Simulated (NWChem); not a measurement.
Energy and gradient calculation, with input and output: C2H3ClF2Si (part 2 of 2)

The same run, continued: C2H3ClF2Si, SMILES C=C[Si](F)(F)Cl; HF/3-21G, RHF (NWChem 7.3.0). The geometry comes from this level: PBE0-D4/def2-TZVP.

Geometry of the input (Å):
```
C  -0.9517  -1.2388  -0.1304
C  -0.2743  -0.2263  -0.6652
Si 0.8135  0.8470  0.3378
F  0.8173  0.3558  1.8407
F  2.3092  0.7971  -0.1713
Cl 0.2366  2.7896  0.3008
H  -1.6008  -1.8721  -0.7275
H  -0.8858  -1.4767  0.9267
H  -0.3754  -0.0217  -1.7285
```

### Output, continued
```
 Vector   21  Occ=2.000000D+00  E=-7.178095D-01
              MO Center=  8.4D-01,  2.3D-01,  5.1D-01, r^2= 3.7D+00
   Bfn.  Coefficient  Atom+Function         Bfn.  Coefficient  Atom+Function
  ----- ------------  ---------------      ----- ------------  ---------------
    38      0.247907  4 F  px                34      0.222108  4 F  px
    47     -0.206448  5 F  px                43     -0.189385  5 F  px
    40      0.182370  4 F  pz                25      0.176207  3 Si px
    36      0.167221  4 F  pz

 Vector   22  Occ=2.000000D+00  E=-7.086166D-01
              MO Center=  1.3D+00,  4.6D-01,  7.1D-01, r^2= 2.8D+00
   Bfn.  Coefficient  Atom+Function         Bfn.  Coefficient  Atom+Function
  ----- ------------  ---------------      ----- ------------  ---------------
    47      0.322314  5 F  px                43      0.290393  5 F  px
    39      0.288910  4 F  py                35      0.264444  4 F  py
    27      0.211294  3 Si pz                40     -0.209235  4 F  pz
    36     -0.188510  4 F  pz

 Vector   23  Occ=2.000000D+00  E=-6.972586D-01
              MO Center=  1.3D+00,  7.5D-01,  7.5D-01, r^2= 2.8D+00
   Bfn.  Coefficient  Atom+Function         Bfn.  Coefficient  Atom+Function
  ----- ------------  ---------------      ----- ------------  ---------------
    38      0.287081  4 F  px                48     -0.284522  5 F  py
    44     -0.261040  5 F  py                34      0.253738  4 F  px
    59      0.249368  6 Cl s                 49      0.213529  5 F  pz
    39     -0.206945  4 F  py                35     -0.190518  4 F  py
    45      0.188971  5 F  pz                30     -0.161763  3 Si py

 Vector   24  Occ=2.000000D+00  E=-6.675806D-01
              MO Center=  6.0D-01, -1.5D-01, -1.4D-01, r^2= 4.6D+00
   Bfn.  Coefficient  Atom+Function         Bfn.  Coefficient  Atom+Function
  ----- ------------  ---------------      ----- ------------  ---------------
    48      0.301481  5 F  py                44      0.265963  5 F  py
    49      0.235154  5 F  pz                45      0.208134  5 F  pz
    18      0.180024  2 C  pz                 4      0.167223  1 C  py
    63     -0.159957  7 H  s                 14      0.155150  2 C  pz
     3      0.152343  1 C  px

 Vector   25  Occ=2.000000D+00  E=-6.531615D-01
              MO Center=  9.9D-01,  2.9D-01,  7.8D-01, r^2= 3.4D+00
   Bfn.  Coefficient  Atom+Function         Bfn.  Coefficient  Atom+Function
  ----- ------------  ---------------      ----- ------------  ---------------
    39      0.358692  4 F  py                48     -0.338305  5 F  py
    35      0.309557  4 F  py                44     -0.287867  5 F  py
    40      0.258886  4 F  pz                36      0.217806  4 F  pz

 Vector   26  Occ=2.000000D+00  E=-6.442046D-01
              MO Center=  1.3D+00,  4.7D-01,  8.0D-01, r^2= 2.7D+00
   Bfn.  Coefficient  Atom+Function         Bfn.  Coefficient  Atom+Function
  ----- ------------  ---------------      ----- ------------  ---------------
    38      0.411699  4 F  px                49     -0.398047  5 F  pz
    34      0.362363  4 F  px                45     -0.346184  5 F  pz

 Vector   27  Occ=2.000000D+00  E=-6.222951D-01
              MO Center=  8.8D-02, -1.3D-01, -3.2D-02, r^2= 3.9D+00
   Bfn.  Coefficient  Atom+Function         Bfn.  Coefficient  Atom+Function
  ----- ------------  ---------------      ----- ------------  ---------------
    17      0.229465  2 C  py                13      0.226628  2 C  py
     5      0.219804  1 C  pz                47      0.212806  5 F  px
    43      0.180616  5 F  px                 4     -0.175740  1 C  py
    65      0.154902  8 H  s

 Vector   28  Occ=2.000000D+00  E=-5.671895D-01
              MO Center=  1.1D-01,  1.2D+00,  1.6D-01, r^2= 5.2D+00
   Bfn.  Coefficient  Atom+Function         Bfn.  Coefficient  Atom+Function
  ----- ------------  ---------------      ----- ------------  ---------------
    57      0.386560  6 Cl py                61      0.329834  6 Cl py
    53     -0.180992  6 Cl py                 5      0.169665  1 C  pz
     9      0.167747  1 C  pz                18     -0.157620  2 C  pz

 Vector   29  Occ=2.000000D+00  E=-5.114261D-01
              MO Center=  5.5D-02,  1.4D+00,  3.1D-02, r^2= 4.5D+00
   Bfn.  Coefficient  Atom+Function         Bfn.  Coefficient  Atom+Function
  ----- ------------  ---------------      ----- ------------  ---------------
    56      0.361831  6 Cl px                60      0.314254  6 Cl px
    58      0.215199  6 Cl pz                18     -0.197577  2 C  pz
    62      0.187527  6 Cl pz                52     -0.167258  6 Cl px
    26      0.159024  3 Si py                14     -0.151743  2 C  pz
    57     -0.151300  6 Cl py

 Vector   30  Occ=2.000000D+00  E=-4.950181D-01
              MO Center=  2.8D-01,  2.7D+00,  3.1D-01, r^2= 1.5D+00
   Bfn.  Coefficient  Atom+Function         Bfn.  Coefficient  Atom+Function
  ----- ------------  ---------------      ----- ------------  ---------------
    58      0.484235  6 Cl pz                62      0.411325  6 Cl pz
    56     -0.338625  6 Cl px                60     -0.285646  6 Cl px
    54     -0.222865  6 Cl pz                52      0.155708  6 Cl px

 Vector   31  Occ=2.000000D+00  E=-4.842613D-01
              MO Center=  6.6D-02,  1.5D+00,  3.7D-02, r^2= 4.4D+00
   Bfn.  Coefficient  Atom+Function         Bfn.  Coefficient  Atom+Function
  ----- ------------  ---------------      ----- ------------  ---------------
    56      0.304408  6 Cl px                58      0.273171  6 Cl pz
    60      0.254678  6 Cl px                16      0.234430  2 C  px
    62      0.229944  6 Cl pz                57      0.223993  6 Cl py
    18      0.222720  2 C  pz                15      0.209692  2 C  s
    61      0.184658  6 Cl py                12      0.165117  2 C  px

 Vector   32  Occ=2.000000D+00  E=-4.280745D-01
              MO Center= -5.1D-01, -4.6D-01, -3.7D-01, r^2= 2.3D+00
   Bfn.  Coefficient  Atom+Function         Bfn.  Coefficient  Atom+Function
  ----- ------------  ---------------      ----- ------------  ---------------
    16      0.281769  2 C  px                 7      0.260240  1 C  px
    17     -0.248039  2 C  py                 3      0.233923  1 C  px
    12      0.234634  2 C  px                13     -0.208777  2 C  py
     8     -0.192783  1 C  py                 4     -0.173601  1 C  py

 Vector   33  Occ=0.000000D+00  E= 1.045160D-01
              MO Center= -4.4D-01, -5.2D-01, -2.2D-01, r^2= 3.0D+00
   Bfn.  Coefficient  Atom+Function         Bfn.  Coefficient  Atom+Function
  ----- ------------  ---------------      ----- ------------  ---------------
     7      0.538897  1 C  px                16     -0.456866  2 C  px
     8     -0.433579  1 C  py                17      0.310680  2 C  py
    29     -0.280945  3 Si px                59     -0.246431  6 Cl s
     3      0.243461  1 C  px                30      0.237259  3 Si py
    61      0.236390  6 Cl py                28      0.193401  3 Si s

 Vector   34  Occ=0.000000D+00  E= 1.966856D-01
              MO Center=  7.2D-01,  1.4D+00, -1.6D-02, r^2= 3.8D+00
   Bfn.  Coefficient  Atom+Function         Bfn.  Coefficient  Atom+Function
  ----- ------------  ---------------      ----- ------------  ---------------
    28      1.459201  3 Si s                 15     -0.654191  2 C  s
    59     -0.651175  6 Cl s                 61      0.624883  6 Cl py
    30      0.549158  3 Si py                46     -0.421650  5 F  s
     6      0.379869  1 C  s                 26      0.307981  3 Si py
    64     -0.306463  7 H  s                 31     -0.256766  3 Si pz

 Vector   35  Occ=0.000000D+00  E= 2.047469D-01
              MO Center=  1.8D-01,  1.1D-01,  3.8D-01, r^2= 4.6D+00
   Bfn.  Coefficient  Atom+Function         Bfn.  Coefficient  Atom+Function
  ----- ------------  ---------------      ----- ------------  ---------------
     6      1.023453  1 C  s                 31     -0.657585  3 Si pz
    68     -0.647653  9 H  s                 28     -0.607540  3 Si s
    37      0.574065  4 F  s                 64     -0.504685  7 H  s
    66     -0.374672  8 H  s                 17      0.370454  2 C  py
    30      0.321086  3 Si py                18     -0.316573  2 C  pz

 Vector   36  Occ=0.000000D+00  E= 2.647695D-01
              MO Center= -1.5D-02,  1.4D-01, -8.5D-01, r^2= 5.5D+00
   Bfn.  Coefficient  Atom+Function         Bfn.  Coefficient  Atom+Function
  ----- ------------  ---------------      ----- ------------  ---------------
    15      1.549393  2 C  s                 68     -1.176798  9 H  s
    31      0.860551  3 Si pz                64     -0.672232  7 H  s
    28     -0.516471  3 Si s                 29      0.481637  3 Si px
    18     -0.454614  2 C  pz                66      0.448380  8 H  s
    17      0.351207  2 C  py                 9     -0.344366  1 C  pz

 Vector   37  Occ=0.000000D+00  E= 2.733813D-01
              MO Center=  7.8D-01,  3.6D-01,  3.0D-01, r^2= 4.6D+00
   Bfn.  Coefficient  Atom+Function         Bfn.  Coefficient  Atom+Function
  ----- ------------  ---------------      ----- ------------  ---------------
    29      1.210061  3 Si px                46     -0.558805  5 F  s
    59      0.545059  6 Cl s                 30     -0.527539  3 Si py
    17      0.444724  2 C  py                61     -0.393654  6 Cl py
     7      0.339243  1 C  px                68      0.333510  9 H  s
    16     -0.316717  2 C  px                18      0.310261  2 C  pz

 Vector   38  Occ=0.000000D+00  E= 2.858703D-01
              MO Center=  3.4D-01, -7.5D-02,  4.8D-01, r^2= 5.5D+00
   Bfn.  Coefficient  Atom+Function         Bfn.  Coefficient  Atom+Function
  ----- ------------  ---------------      ----- ------------  ---------------
    30      1.117813  3 Si py                66     -0.979241  8 H  s
     9      0.697039  1 C  pz                15      0.665640  2 C  s
    31      0.628053  3 Si pz                68      0.531397  9 H  s
     6      0.438607  1 C  s                 29      0.436953  3 Si px
    18      0.429844  2 C  pz                64      0.405161  7 H  s

 Vector   39  Occ=0.000000D+00  E= 3.104636D-01
              MO Center= -9.2D-01, -1.3D+00, -1.2D-01, r^2= 4.7D+00
   Bfn.  Coefficient  Atom+Function         Bfn.  Coefficient  Atom+Function
  ----- ------------  ---------------      ----- ------------  ---------------
     6      1.513932  1 C  s                 64     -1.455896  7 H  s
    66     -1.109221  8 H  s                  8     -0.664256  1 C  py
    30     -0.663941  3 Si py                 7     -0.476011  1 C  px
    15     -0.453972  2 C  s                 68      0.418550  9 H  s
    28      0.266764  3 Si s                 59      0.264248  6 Cl s

 Vector   40  Occ=0.000000D+00  E= 3.907150D-01
              MO Center= -4.1D-01, -6.7D-01, -2.6D-01, r^2= 6.0D+00
   Bfn.  Coefficient  Atom+Function         Bfn.  Coefficient  Atom+Function
  ----- ------------  ---------------      ----- ------------  ---------------
    66      1.436846  8 H  s                 68      1.443417  9 H  s
    18      1.306096  2 C  pz                 9     -1.230850  1 C  pz
    64     -1.163719  7 H  s                 30      0.996055  3 Si py
    28     -0.668397  3 Si s                  7     -0.570710  1 C  px
    29      0.431853  3 Si px                26     -0.358499  3 Si py

 Vector   41  Occ=0.000000D+00  E= 4.144658D-01
              MO Center=  3.4D-01,  1.4D+00,  3.1D-01, r^2= 3.4D+00
   Bfn.  Coefficient  Atom+Function         Bfn.  Coefficient  Atom+Function
  ----- ------------  ---------------      ----- ------------  ---------------
    28      2.098680  3 Si s                 24     -1.588899  3 Si s
    30      0.687845  3 Si py                26     -0.671311  3 Si py
    68     -0.555697  9 H  s                 29     -0.544181  3 Si px
    59     -0.544505  6 Cl s                 18     -0.484425  2 C  pz
     6      0.373713  1 C  s                 15     -0.301527  2 C  s

 Vector   42  Occ=0.000000D+00  E= 4.871285D-01
              MO Center= -2.3D-01, -3.9D-01, -9.4D-02, r^2= 4.9D+00
   Bfn.  Coefficient  Atom+Function         Bfn.  Coefficient  Atom+Function
  ----- ------------  ---------------      ----- ------------  ---------------
     6      2.490570  1 C  s                 15     -2.465307  2 C  s
    17      1.739098  2 C  py                 8      1.622620  1 C  py
    16      1.223017  2 C  px                 7      1.043843  1 C  px
     9     -1.019520  1 C  pz                31      1.004164  3 Si pz
    28     -0.657163  3 Si s                 18     -0.620867  2 C  pz

 Vector   43  Occ=0.000000D+00  E= 5.387280D-01
              MO Center=  6.9D-01,  1.6D-01, -4.7D-02, r^2= 3.0D+00
   Bfn.  Coefficient  Atom+Function         Bfn.  Coefficient  Atom+Function
  ----- ------------  ---------------      ----- ------------  ---------------
    26     -1.041020  3 Si py                24      0.964821  3 Si s
    27     -0.724871  3 Si pz                30      0.686800  3 Si py
    28     -0.534416  3 Si s                 18     -0.531739  2 C  pz
    64      0.519440  7 H  s                 31      0.482710  3 Si pz
    66     -0.386264  8 H  s                  9      0.356739  1 C  pz

 center of mass
 --------------
 x =   1.07558310 y =   1.80414432 z =   0.59950772

 moments of inertia (a.u.)
 ------------------
        1011.043597141828        -116.253723104846         -45.764927930284
        -116.253723104846         630.756451354136         -43.616122574634
         -45.764927930284         -43.616122574634        1153.788225974149

  Mulliken analysis of the total density
  --------------------------------------

    Atom       Charge   Shell Charges
 -----------   ------   -------------------------------------------------------
    1 C    6     6.36   1.99  0.40  1.56  0.98  1.43
    2 C    6     6.83   1.99  0.37  1.59  1.08  1.81
    3 Si  14    12.10   2.00  1.97  5.87  0.73  1.32 -0.01  0.23
    4 F    9     9.50   1.98  0.44  2.47  1.54  3.06
    5 F    9     9.49   1.98  0.44  2.47  1.54  3.06
    6 Cl  17    17.49   2.00  1.96  5.91  1.11  3.05  0.95  2.52
    7 H    1     0.75   0.47  0.28
    8 H    1     0.75   0.47  0.28
    9 H    1     0.73   0.46  0.27

       Multipole analysis of the density wrt the origin
       ------------------------------------------------

     L   x y z        total         open         nuclear
     -   - - -        -----         ----         -------
     0   0 0 0     -0.000000      0.000000     64.000000

     1   1 0 0     -0.829149      0.000000     62.987780
     1   0 1 0     -1.137588      0.000000    108.652063
     1   0 0 1     -0.544940      0.000000     35.081818

     2   2 0 0    -38.955565      0.000000    262.809004
     2   1 1 0      1.222220      0.000000    185.014146
     2   1 0 1      0.175721      0.000000     63.809961
     2   0 2 0    -40.356843      0.000000    587.061683
     2   0 1 1     -0.674510      0.000000     88.703025
     2   0 0 2    -36.786030      0.000000    146.506802

                              NWChem Gradients Module
                              -----------------------

                                   C2H3ClF2Si hf

  wavefunction    =   RHF

                         RHF ENERGY GRADIENTS

    atom               coordinates                        gradient
                 x          y          z           x          y          z
   1 C      -1.798452  -2.340993  -0.246420   -0.001519  -0.001444   0.001530
   2 C      -0.518352  -0.427645  -1.257046    0.014835   0.010887   0.007241
   3 Si      1.537292   1.600598   0.638349    0.010409   0.026386   0.016155
   4 F       1.544473   0.672365   3.478419   -0.001714   0.009423  -0.025904
   5 F       4.363755   1.506301  -0.323710   -0.028051   0.000726   0.005495
   6 Cl      0.447109   5.271580   0.568430    0.012470  -0.040453   0.001146
   7 H      -3.025073  -3.537756  -1.374776   -0.005597  -0.005217  -0.005237
   8 H      -1.673919  -2.790558   1.751209    0.000428  -0.001772   0.008103
   9 H      -0.709403  -0.041007  -3.266391   -0.001262   0.001465  -0.008529

                 ----------------------------------------
                 |  Time  |  1-e(secs)   |  2-e(secs)   |
                 ----------------------------------------
                 |  CPU   |       0.01   |       1.70   |
                 ----------------------------------------
                 |  WALL  |       0.01   |       1.70   |
                 ----------------------------------------

 Task  times  cpu:        6.4s     wall:        6.4s
 Total times  cpu:        6.4s     wall:        6.4s
```

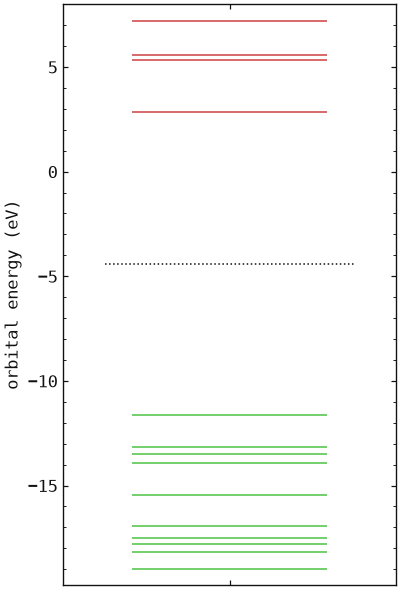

*Orbital energies near the frontier; the dotted line parts filled from empty levels, and levels within 0.02 eV of each other stand side by side.*

Highest filled −11.65 eV, lowest empty 2.84 eV, 14.49 eV apart.

### Summary

| quantity | value |
| --- | --- |
| outcome | converged |
| total energy | −1019.725048 hartree |
| basis functions | 68 |
| largest force | 2.178 eV/Å |
| HOMO | −11.65 eV |
| LUMO | 2.84 eV |
| dipole moment | 3.84 D |
| wall time | 7.2 s |
| peak memory | 0.096 GiB |

Hardware: one thread of Intel Xeon 6975P-C (Granite Rapids). The host was shared with other jobs.
